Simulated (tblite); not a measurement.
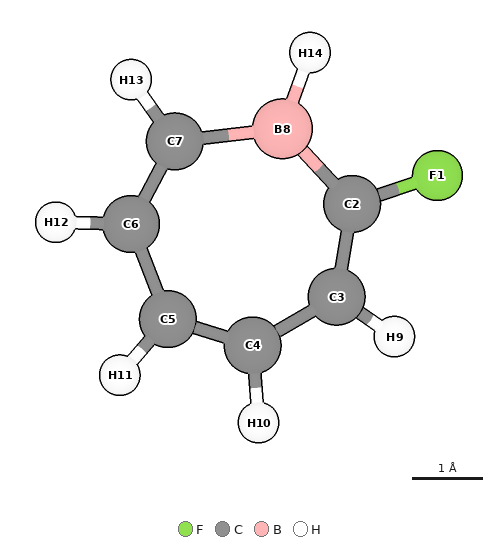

*The structure as given in the input (ball-and-stick view, seen at a tilt; atoms are numbered from 1 in the order of the input).*

Run report: C₆H₆BF, geometry relaxation

The run: geometry relaxation of C₆H₆BF. Method and program: GFN2-xTB geometry optimisation, gas phase (tblite 0.8.0).

The input:
```
{"job": {"kind": "relax", "xc": "GFN2-xTB", "basis": "xTB"}, "charge": 0, "multiplicity": 1}
F      2.054900     2.217400    -0.340000
C      1.148400     1.227000    -0.134600
C      1.650400    -0.022900    -0.080900
C      0.917200    -1.251200     0.118800
C     -0.367300    -1.565300     0.177400
C     -1.515800    -0.676700     0.001700
C     -1.583700     0.661100    -0.056900
B     -0.351800     1.619300     0.058600
H      2.719000    -0.074800    -0.230200
H      1.538900    -2.152000     0.293800
H     -0.585000    -2.613000     0.350600
H     -2.456300    -1.216800    -0.083800
H     -2.577600     1.090700    -0.173900
H     -0.591900     2.756600     0.077100
```

The first line tells a small driver script what to run in tblite; the rest is the geometry in Å.

Run as:
```bash
OMP_NUM_THREADS=1 python <driver script> task.json out
```

The program's output:
```
step      E/eV     max force
  0    -593.13333    2.763
  1    -593.28711    1.274
  2    -593.33901    0.643
  3    -593.39819    0.500
  4    -593.41658    0.363
  5    -593.42305    0.162
  6    -593.42701    0.187
  7    -593.43278    0.213
  8    -593.43577    0.128
  9    -593.43710    0.068
 10    -593.43772    0.067
 11    -593.43829    0.067
 12    -593.43895    0.077
 13    -593.43966    0.084
 14    -593.44036    0.088
 15    -593.44106    0.069
 16    -593.44175    0.082
 17    -593.44238    0.079
 18    -593.44299    0.061
 19    -593.44379    0.092
 20    -593.44510    0.125
 21    -593.44709    0.138
 22    -593.44934    0.106
 23    -593.45096    0.096
 24    -593.45174    0.083
 25    -593.45227    0.065
 26    -593.45293    0.062
 27    -593.45353    0.060
 28    -593.45401    0.059
 29    -593.45443    0.057
 30    -593.45495    0.068
 31    -593.45552    0.061
 32    -593.45596    0.055
 33    -593.45625    0.046
 34    -593.45647    0.035
 35    -593.45667    0.031
 36    -593.45680    0.022
 37    -593.45686    0.013
 38    -593.45689    0.014
 39    -593.45691    0.012
 40    -593.45694    0.011
 41    -593.45696    0.010
 42    -593.45698    0.011
 43    -593.45700    0.010
```

Trajectory as extended XYZ (Å, eV, eV/Å), 16 of the 44 frames kept, from step=0 to step=43:
```
14
Properties=species:S:1:pos:R:3:forces:R:3 step=0 energy=-593.13333
F     2.0549    2.2174   -0.3400   -0.1120  -0.0740   0.0270
C     1.1484    1.2270   -0.1346   -1.5120   0.0470   0.3470
C     1.6504   -0.0229   -0.0809   -0.2880  -0.8460  -0.1420
C     0.9172   -1.2512    0.1188    2.7130   0.0510   0.2410
C    -0.3673   -1.5653    0.1774   -2.5550   1.0410  -0.1540
C    -1.5158   -0.6767    0.0017    0.2600  -1.7220   0.0370
C    -1.5837    0.6611   -0.0569    1.3940   0.9350   0.2380
B    -0.3518    1.6193    0.0586   -0.2540  -0.0540  -0.6270
H     2.7190   -0.0748   -0.2302    0.1830  -0.4350   0.1140
H     1.5389   -2.1520    0.2938    0.1710   0.7650  -0.2620
H    -0.5850   -2.6130    0.3506   -0.2850   0.1510  -0.0640
H    -2.4563   -1.2168   -0.0838    0.0100  -0.1540   0.0620
H    -2.5776    1.0907   -0.1739    0.2610  -0.0400   0.0320
H    -0.5919    2.7566    0.0771    0.0130   0.3340   0.1500
14
Properties=species:S:1:pos:R:3:forces:R:3 step=3 energy=-593.39819
F     2.0287    2.1960   -0.3336   -0.3330  -0.1980   0.0970
C     1.0958    1.2112   -0.1204    0.0800  -0.0190  -0.0850
C     1.6399   -0.0390   -0.0913   -0.0270  -0.1390   0.0290
C     0.9454   -1.2511    0.1334    0.4530   0.0460   0.0070
C    -0.3844   -1.5327    0.1741   -0.4450  -0.2240   0.0370
C    -1.5161   -0.6971   -0.0021    0.1540  -0.2780   0.0110
C    -1.5343    0.6615   -0.0469   -0.2040   0.2150  -0.0720
B    -0.3654    1.6362    0.0245   -0.0280   0.0930  -0.1200
H     2.7225   -0.0979   -0.2214   -0.2280  -0.1160   0.0940
H     1.5666   -2.1285    0.2812    0.2230   0.1500  -0.0820
H    -0.6034   -2.5897    0.3430   -0.1200   0.2590  -0.0770
H    -2.4639   -1.2290   -0.0791    0.1190   0.0190   0.0600
H    -2.5410    1.0833   -0.1686    0.3840  -0.0510   0.0800
H    -0.5913    2.7763    0.0851   -0.0290   0.2440   0.0210
14
Properties=species:S:1:pos:R:3:forces:R:3 step=6 energy=-593.42701
F     2.0032    2.1817   -0.3260    0.0370   0.0940   0.0090
C     1.0826    1.2007   -0.1230   -0.0800   0.0180  -0.0680
C     1.6331   -0.0467   -0.0912   -0.0610  -0.0090   0.0540
C     0.9537   -1.2544    0.1378   -0.0960  -0.1160  -0.0330
C    -0.3865   -1.5335    0.1749    0.1310  -0.0570  -0.0040
C    -1.5094   -0.7022   -0.0032    0.0650   0.1130   0.0120
C    -1.5250    0.6616   -0.0491    0.0480  -0.0060  -0.0540
B    -0.3712    1.6487    0.0082   -0.0010   0.0370   0.0230
H     2.7107   -0.1119   -0.2120   -0.0410  -0.0180   0.0560
H     1.5932   -2.1164    0.2726    0.1190  -0.0290  -0.0230
H    -0.6190   -2.5754    0.3366   -0.0840  -0.1670   0.0000
H    -2.4585   -1.2314   -0.0729    0.0940   0.0360   0.0500
H    -2.5151    1.0822   -0.1624   -0.1390   0.0870   0.0140
H    -0.5925    2.7968    0.0876    0.0090   0.0170  -0.0380
14
Properties=species:S:1:pos:R:3:forces:R:3 step=9 energy=-593.43710
F     1.9959    2.1859   -0.3212    0.0400  -0.0330  -0.0150
C     1.0740    1.1998   -0.1337   -0.0200   0.0260   0.0590
C     1.6211   -0.0499   -0.0840   -0.0200   0.0360  -0.0420
C     0.9556   -1.2692    0.1342   -0.0060  -0.0100   0.0020
C    -0.3825   -1.5473    0.1748    0.0150  -0.0010  -0.0280
C    -1.4951   -0.6959   -0.0013    0.0030   0.0060   0.0050
C    -1.5235    0.6676   -0.0578    0.0080   0.0300   0.0380
B    -0.3740    1.6585    0.0048   -0.0310   0.0320  -0.0460
H     2.6979   -0.1189   -0.1996    0.0160   0.0350   0.0560
H     1.6187   -2.1156    0.2658   -0.0110  -0.0480  -0.0200
H    -0.6357   -2.5891    0.3333    0.0020  -0.0230  -0.0170
H    -2.4419   -1.2259   -0.0630   -0.0080   0.0180   0.0380
H    -2.5192    1.0911   -0.1575   -0.0030  -0.0490  -0.0020
H    -0.5920    2.8084    0.0830    0.0150  -0.0190  -0.0280
14
Properties=species:S:1:pos:R:3:forces:R:3 step=11 energy=-593.43829
F     1.9983    2.1846   -0.3218    0.0030  -0.0350   0.0030
C     1.0718    1.2019   -0.1312    0.0450  -0.0220   0.0080
C     1.6187   -0.0487   -0.0856   -0.0010  -0.0090   0.0120
C     0.9560   -1.2711    0.1336    0.0430   0.0100  -0.0170
C    -0.3816   -1.5493    0.1730   -0.0440  -0.0020  -0.0140
C    -1.4932   -0.6939   -0.0007    0.0120  -0.0590   0.0190
C    -1.5231    0.6694   -0.0563   -0.0250   0.0060   0.0140
B    -0.3759    1.6613    0.0019    0.0130  -0.0100  -0.0230
H     2.6976   -0.1169   -0.1946   -0.0300   0.0430   0.0420
H     1.6201   -2.1188    0.2638   -0.0330   0.0020  -0.0260
H    -0.6371   -2.5923    0.3318    0.0140   0.0340  -0.0290
H    -2.4407   -1.2241   -0.0594    0.0010   0.0250   0.0330
H    -2.5207    1.0891   -0.1572    0.0110  -0.0410   0.0060
H    -0.5910    2.8083    0.0804   -0.0100   0.0580  -0.0290
14
Properties=species:S:1:pos:R:3:forces:R:3 step=14 energy=-593.44036
F     2.0032    2.1776   -0.3215    0.0030   0.0110   0.0260
C     1.0703    1.2028   -0.1271   -0.0130  -0.0240  -0.0650
C     1.6141   -0.0491   -0.0847    0.0250  -0.0140   0.0830
C     0.9581   -1.2746    0.1298   -0.0410  -0.0050  -0.0240
C    -0.3806   -1.5527    0.1677    0.0200   0.0210   0.0090
C    -1.4888   -0.6940    0.0034   -0.0250   0.0140   0.0220
C    -1.5223    0.6703   -0.0523    0.0260  -0.0180  -0.0320
B    -0.3776    1.6670   -0.0070    0.0180  -0.0020   0.0310
H     2.6936   -0.1077   -0.1784    0.0230   0.0070   0.0050
H     1.6202   -2.1243    0.2552   -0.0110   0.0180  -0.0270
H    -0.6386   -2.5944    0.3240    0.0150   0.0020  -0.0310
H    -2.4390   -1.2179   -0.0467   -0.0210  -0.0170   0.0250
H    -2.5228    1.0799   -0.1549   -0.0080   0.0050   0.0240
H    -0.5904    2.8166    0.0702   -0.0110   0.0030  -0.0460
14
Properties=species:S:1:pos:R:3:forces:R:3 step=17 energy=-593.44238
F     2.0081    2.1718   -0.3171   -0.0120   0.0210   0.0150
C     1.0686    1.2007   -0.1314   -0.0100   0.0260   0.0190
C     1.6130   -0.0503   -0.0723    0.0160   0.0350  -0.0130
C     0.9576   -1.2779    0.1227    0.0010   0.0200   0.0260
C    -0.3804   -1.5541    0.1634   -0.0090   0.0050  -0.0010
C    -1.4875   -0.6934    0.0111   -0.0240   0.0200   0.0020
C    -1.5199    0.6706   -0.0526   -0.0090   0.0160   0.0020
B    -0.3773    1.6719   -0.0125   -0.0190  -0.0120  -0.0270
H     2.6930   -0.0978   -0.1601    0.0440  -0.0440   0.0190
H     1.6186   -2.1279    0.2418    0.0150  -0.0110  -0.0240
H    -0.6379   -2.5964    0.3108    0.0010  -0.0260  -0.0240
H    -2.4399   -1.2140   -0.0294   -0.0150  -0.0260   0.0230
H    -2.5250    1.0717   -0.1486    0.0170   0.0450   0.0220
H    -0.5915    2.8247    0.0521    0.0050  -0.0680  -0.0390
14
Properties=species:S:1:pos:R:3:forces:R:3 step=20 energy=-593.44510
F     2.0113    2.1710   -0.3078   -0.0320   0.0560   0.0030
C     1.0675    1.2019   -0.1337    0.0920  -0.0120   0.0840
C     1.6170   -0.0468   -0.0579   -0.0040  -0.0410  -0.0600
C     0.9568   -1.2763    0.1189    0.0480   0.0110   0.0120
C    -0.3820   -1.5533    0.1584   -0.0120  -0.0200  -0.0190
C    -1.4921   -0.6916    0.0215    0.0300  -0.0760   0.0020
C    -1.5199    0.6718   -0.0527   -0.0660  -0.0340   0.0500
B    -0.3785    1.6720   -0.0241    0.0290  -0.0690  -0.0800
H     2.7009   -0.0947   -0.1348   -0.0660  -0.0310   0.0320
H     1.6164   -2.1321    0.2201   -0.0150   0.0420  -0.0060
H    -0.6347   -2.6013    0.2888   -0.0040   0.0510  -0.0180
H    -2.4454   -1.2152   -0.0037    0.0280   0.0230   0.0150
H    -2.5251    1.0726   -0.1359   -0.0150   0.0690   0.0080
H    -0.5928    2.8214    0.0206   -0.0130   0.0310  -0.0230
14
Properties=species:S:1:pos:R:3:forces:R:3 step=23 energy=-593.45096
F     2.0128    2.1787   -0.2839   -0.0090   0.0370   0.0340
C     1.0737    1.2036   -0.1252    0.0240  -0.0250   0.0160
C     1.6240   -0.0438   -0.0332   -0.0170  -0.0410   0.0140
C     0.9578   -1.2742    0.1107   -0.0240  -0.0250  -0.0900
C    -0.3825   -1.5545    0.1423    0.0200   0.0140  -0.0380
C    -1.4979   -0.6935    0.0466    0.0220  -0.0100   0.0120
C    -1.5261    0.6699   -0.0445    0.0100  -0.0180   0.0390
B    -0.3791    1.6648   -0.0668    0.0340  -0.0260  -0.0120
H     2.7096   -0.0955   -0.0673   -0.0620  -0.0070  -0.0170
H     1.6147   -2.1360    0.1673   -0.0100   0.0410   0.0570
H    -0.6311   -2.6076    0.2331   -0.0030   0.0560   0.0170
H    -2.4525   -1.2151    0.0618    0.0340   0.0140  -0.0080
H    -2.5272    1.0866   -0.1029   -0.0180  -0.0190   0.0150
H    -0.5969    2.8160   -0.0601   -0.0020   0.0080  -0.0390
14
Properties=species:S:1:pos:R:3:forces:R:3 step=26 energy=-593.45293
F     2.0122    2.1828   -0.2712    0.0040  -0.0240   0.0530
C     1.0760    1.2025   -0.1214   -0.0370   0.0270  -0.0150
C     1.6226   -0.0455   -0.0244    0.0020   0.0400  -0.0250
C     0.9570   -1.2768    0.0977    0.0080   0.0170  -0.0080
C    -0.3816   -1.5548    0.1320   -0.0180   0.0030  -0.0190
C    -1.4962   -0.6933    0.0559   -0.0110   0.0330  -0.0120
C    -1.5263    0.6694   -0.0378    0.0130   0.0310  -0.0030
B    -0.3774    1.6626   -0.0823   -0.0260   0.0240   0.0220
H     2.7057   -0.0963   -0.0458    0.0390  -0.0160  -0.0230
H     1.6157   -2.1347    0.1563    0.0090  -0.0230   0.0300
H    -0.6321   -2.6057    0.2169   -0.0110  -0.0240   0.0140
H    -2.4500   -1.2129    0.0833   -0.0050  -0.0140  -0.0050
H    -2.5288    1.0866   -0.0897    0.0190  -0.0330   0.0330
H    -0.5977    2.8156   -0.0916    0.0150  -0.0420  -0.0430
14
Properties=species:S:1:pos:R:3:forces:R:3 step=29 energy=-593.45443
F     2.0124    2.1860   -0.2492    0.0120  -0.0040   0.0430
C     1.0760    1.2042   -0.1188    0.0120  -0.0120   0.0000
C     1.6239   -0.0430   -0.0180    0.0100  -0.0180  -0.0420
C     0.9565   -1.2757    0.0844    0.0100   0.0010   0.0540
C    -0.3826   -1.5535    0.1191    0.0070  -0.0180   0.0140
C    -1.4976   -0.6910    0.0644    0.0110  -0.0320  -0.0270
C    -1.5260    0.6710   -0.0311   -0.0160  -0.0180  -0.0120
B    -0.3776    1.6604   -0.0965   -0.0030   0.0040  -0.0010
H     2.7081   -0.0993   -0.0260    0.0000   0.0210  -0.0250
H     1.6149   -2.1350    0.1470   -0.0120   0.0050  -0.0040
H    -0.6327   -2.6055    0.1996   -0.0060  -0.0050   0.0010
H    -2.4499   -1.2132    0.1065   -0.0040   0.0140  -0.0080
H    -2.5288    1.0851   -0.0696   -0.0170   0.0120   0.0350
H    -0.5973    2.8091   -0.1339   -0.0040   0.0500  -0.0280
14
Properties=species:S:1:pos:R:3:forces:R:3 step=32 energy=-593.45596
F     2.0138    2.1878   -0.2213    0.0070   0.0130   0.0120
C     1.0759    1.2045   -0.1169    0.0150  -0.0170   0.0190
C     1.6257   -0.0428   -0.0231   -0.0140  -0.0270   0.0330
C     0.9571   -1.2747    0.0818   -0.0180  -0.0290  -0.0050
C    -0.3822   -1.5549    0.1110    0.0130   0.0030   0.0300
C    -1.4969   -0.6920    0.0643   -0.0020   0.0000   0.0040
C    -1.5270    0.6706   -0.0275    0.0050  -0.0090   0.0010
B    -0.3792    1.6606   -0.1057    0.0200  -0.0020  -0.0470
H     2.7104   -0.1002   -0.0217   -0.0250   0.0330  -0.0360
H     1.6139   -2.1346    0.1455    0.0060  -0.0050  -0.0060
H    -0.6353   -2.6065    0.1910    0.0210   0.0020  -0.0010
H    -2.4496   -1.2122    0.1180   -0.0040   0.0020  -0.0220
H    -2.5306    1.0842   -0.0469   -0.0140   0.0140   0.0150
H    -0.5966    2.8097   -0.1706   -0.0090   0.0210   0.0020
14
Properties=species:S:1:pos:R:3:forces:R:3 step=34 energy=-593.45647
F     2.0146    2.1875   -0.2153    0.0020  -0.0110   0.0060
C     1.0761    1.2035   -0.1160   -0.0140   0.0130   0.0150
C     1.6244   -0.0446   -0.0251   -0.0100   0.0150   0.0300
C     0.9570   -1.2766    0.0829    0.0060  -0.0050  -0.0110
C    -0.3818   -1.5558    0.1127   -0.0140   0.0040   0.0130
C    -1.4959   -0.6925    0.0620   -0.0100   0.0190   0.0170
C    -1.5269    0.6704   -0.0277    0.0060   0.0200   0.0010
B    -0.3788    1.6619   -0.1077   -0.0050   0.0040  -0.0330
H     2.7087   -0.0976   -0.0285    0.0000   0.0070  -0.0240
H     1.6146   -2.1350    0.1485    0.0130  -0.0220  -0.0060
H    -0.6353   -2.6068    0.1934    0.0150  -0.0120   0.0040
H    -2.4492   -1.2114    0.1141   -0.0070  -0.0080  -0.0180
H    -2.5317    1.0836   -0.0427    0.0160   0.0030   0.0040
H    -0.5966    2.8128   -0.1729    0.0010  -0.0270   0.0030
14
Properties=species:S:1:pos:R:3:forces:R:3 step=37 energy=-593.45686
F     2.0153    2.1875   -0.2065   -0.0010  -0.0100   0.0030
C     1.0758    1.2037   -0.1130   -0.0070   0.0030   0.0030
C     1.6237   -0.0445   -0.0220   -0.0020   0.0060  -0.0010
C     0.9571   -1.2776    0.0817    0.0050   0.0070   0.0050
C    -0.3823   -1.5556    0.1133    0.0010  -0.0030  -0.0030
C    -1.4968   -0.6917    0.0641    0.0070  -0.0030   0.0100
C    -1.5267    0.6712   -0.0266   -0.0010  -0.0020   0.0010
B    -0.3787    1.6617   -0.1156   -0.0070  -0.0020   0.0110
H     2.7082   -0.0958   -0.0310   -0.0030  -0.0020  -0.0020
H     1.6153   -2.1367    0.1462   -0.0060   0.0010  -0.0120
H    -0.6334   -2.6077    0.1910   -0.0020   0.0000   0.0060
H    -2.4501   -1.2117    0.1146    0.0060   0.0060  -0.0060
H    -2.5311    1.0852   -0.0355    0.0080   0.0050  -0.0070
H    -0.5969    2.8115   -0.1829   -0.0010  -0.0070  -0.0090
14
Properties=species:S:1:pos:R:3:forces:R:3 step=40 energy=-593.45694
F     2.0155    2.1869   -0.2025    0.0000   0.0070   0.0000
C     1.0751    1.2041   -0.1116    0.0050  -0.0050   0.0060
C     1.6235   -0.0439   -0.0203   -0.0010  -0.0090  -0.0010
C     0.9573   -1.2772    0.0810   -0.0070  -0.0060  -0.0020
C    -0.3820   -1.5558    0.1120    0.0030   0.0010   0.0080
C    -1.4963   -0.6917    0.0668    0.0000   0.0000  -0.0040
C    -1.5266    0.6711   -0.0255    0.0040  -0.0030   0.0050
B    -0.3794    1.6612   -0.1177    0.0070   0.0000   0.0080
H     2.7080   -0.0957   -0.0285   -0.0040   0.0040  -0.0010
H     1.6148   -2.1370    0.1421    0.0010   0.0030  -0.0080
H    -0.6333   -2.6080    0.1886    0.0000   0.0020   0.0030
H    -2.4498   -1.2111    0.1174    0.0010  -0.0010   0.0000
H    -2.5302    1.0863   -0.0329   -0.0030   0.0000  -0.0070
H    -0.5973    2.8103   -0.1910   -0.0050   0.0050  -0.0070
14
Properties=species:S:1:pos:R:3:forces:R:3 step=43 energy=-593.45700
F     2.0157    2.1864   -0.2010   -0.0010   0.0030   0.0020
C     1.0750    1.2039   -0.1097    0.0010   0.0060   0.0050
C     1.6227   -0.0443   -0.0196    0.0030   0.0040  -0.0020
C     0.9571   -1.2777    0.0809    0.0030  -0.0010  -0.0050
C    -0.3819   -1.5562    0.1132   -0.0070   0.0000   0.0050
C    -1.4956   -0.6917    0.0679   -0.0070   0.0030  -0.0020
C    -1.5260    0.6710   -0.0245    0.0000   0.0070   0.0010
B    -0.3791    1.6615   -0.1168    0.0000   0.0060   0.0010
H     2.7070   -0.0946   -0.0288    0.0080  -0.0060  -0.0010
H     1.6147   -2.1372    0.1384    0.0070  -0.0050  -0.0030
H    -0.6331   -2.6082    0.1894   -0.0030  -0.0030   0.0030
H    -2.4492   -1.2105    0.1171   -0.0060  -0.0070   0.0020
H    -2.5297    1.0867   -0.0339    0.0010  -0.0070  -0.0050
H    -0.5982    2.8103   -0.1947    0.0000  -0.0010  -0.0020
```

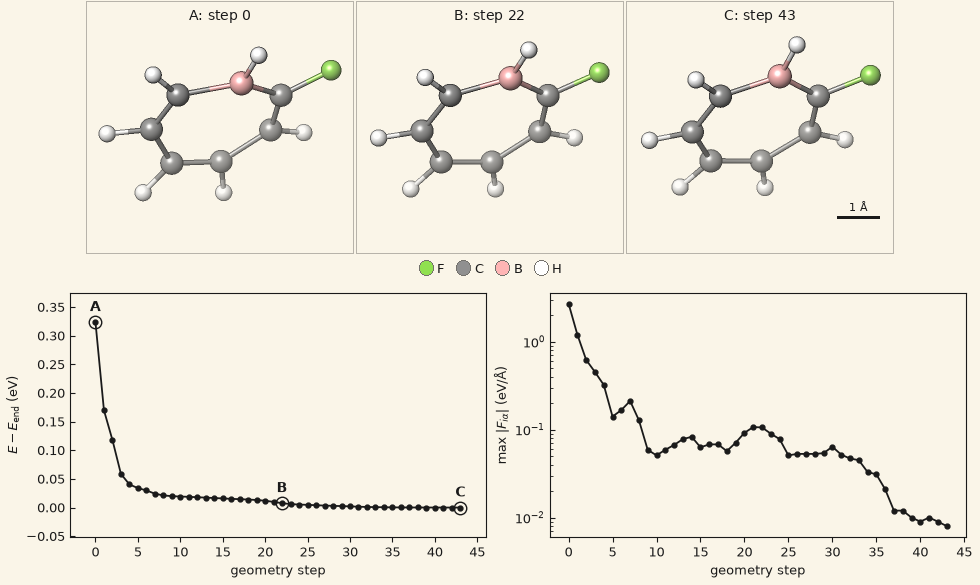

*Frames of the relaxation (ball-and-stick view, seen at a tilt) above the curves, on which the letters mark them (steps are counted from 0).*

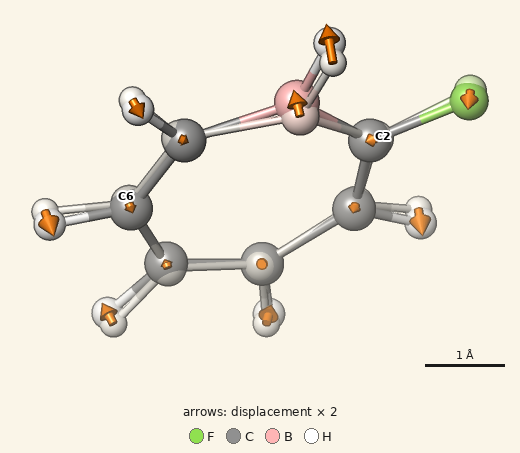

*Start (faint) and end (solid) with the displacements as orange arrows, magnified 2 times (ball-and-stick view, seen at a tilt). The two geometries are laid on each other by the best rigid fit.*

H14 moves most after the best rigid fit: 0.28 Å. By element the largest moves are H 0.28 Å, B 0.18 Å, F 0.15 Å, C 0.08 Å. Among the contacts that change: C5–C6 1.463 → 1.411 Å, C4–C5 1.324 → 1.368 Å, C3–C4 1.444 → 1.405 Å, C2–B8 1.563 → 1.524 Å. Among the angles that change: C5–C4–H10 110.1° → 115.5°, C3–C2–B8 125.8° → 131.1°, C6–C7–B8 124.6° → 129.6°. Over 43 geometry steps the energy falls by 0.324 eV. The largest force component goes from 2.7 to 0.008 eV/Å. (Atoms are counted from 1 in the order of the input.)

Results in brief:

- outcome: converged
- total energy: −593.4570 eV
- hardware: 1 CPU thread, shared host
- peak memory: 0.18 GiB

Timing: the GFN2-xTB geometry optimisation behind this (14 atoms in its input) needed 0.22 s of wall time on one thread of Arm Neoverse V1. The machine was shared, so the time is rough.
